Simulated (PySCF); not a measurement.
# Au(CO)F (CAuFO): electronic structure

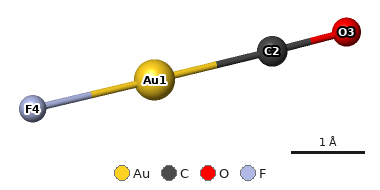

The molecule, with its atoms numbered as below. No frequency check shows the geometry to be a minimum.

Cartesian coordinates (Å):

```
Au1      0.1711    0.0022    0.0000
C2      -1.6216    0.0060    0.0000
O3      -2.7531   -0.0117    0.0000
F4       2.0261   -0.0126    0.0000
```

## 1. Bonding charge

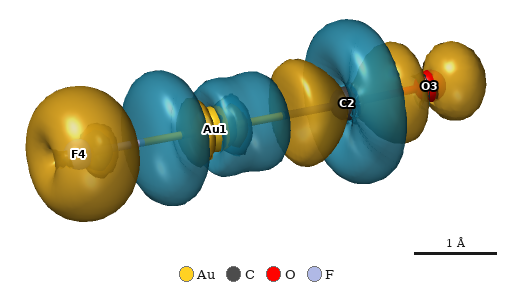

Deformation density (molecule less spherical, spin-averaged free atoms at the same positions), surfaces at ±0.07 e/Å³; yellow: gain, teal: loss.

Level of theory: B3LYP/def2-SVPD (PySCF), at a geometry from GFN2-xTB. Core potentials replace the inner electrons of Au; spin–orbit coupling isn't included. This is a single-reference result, which may miss multireference character in this system.

**Describe the bonding that the map shows.**

C2–O3: +0.83 e/Å³ at the bond critical point (bond length 1.13 Å). Au1–C2: +0.14 e/Å³ at the bond critical point (bond length 1.79 Å). Au1–F4: −0.14 e/Å³ at the bond critical point (bond length 1.85 Å); up to 0.6 Å beside the axis the gain reaches +0.11 e/Å³. In all, 1.1 electrons gather in the regions of gain relative to the promolecule. A small or negative value marks a very polar bond, one between electron-rich atoms, whose free-atom densities already overlap strongly, a long bond to a heavier atom, or a closed-shell contact such as a hydrogen bond.

**Where do the Hirshfeld charges lie?**

The highest Hirshfeld charge is on Au1 (+0.30 e), the lowest on F4 (−0.36 e).

## 2. Bond critical points

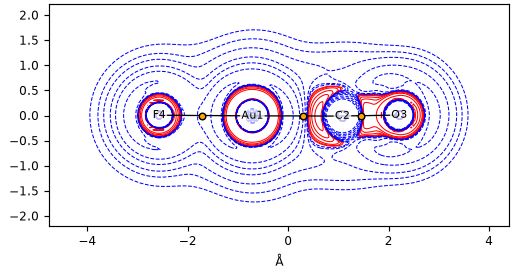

Negative Laplacian of the density (−∇²ρ) in the molecular plane (solid red lines positive, dashed blue lines negative, contours at ±0.02 to ±8 a.u.), with bond paths and bond critical points (dots).

**At which bond critical points in this plane is charge locally concentrated, and at which depleted?**

At none is it concentrated. Depleted (∇²ρ > 0): C2–O3 (+1.10 a.u., H = −0.871); Au1–C2 (+0.43 a.u., H = −0.142); Au1–F4 (+0.96 a.u., H = −0.030). A positive Laplacian with negative H is typical of metal–ligand bonds. A positive Laplacian with clearly negative H marks a strongly polar covalent bond, whose critical point lies close to the core of the less electronegative atom.

**Where along C2–O3 does the critical point lie?**

0.38 Å from C2 and 0.75 Å from O3.

## 3. Local ionisation energy

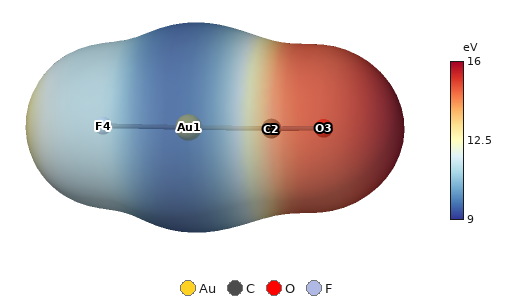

Average local ionisation energy on the surface of electron density 0.001 a.u.

**Locate the minima of the map.**

The lowest value is 9.6 eV, 2.2 Å from Au1. For comparison, the highest occupied orbital lies at −9.0 eV.

**What volume does the surface enclose, and what is the dipole moment?**

About 83 Å³; the dipole moment is 3.3 D.

The PySCF run shown took 7.8 s on 1 thread of Arm Neoverse V2 (shared host).
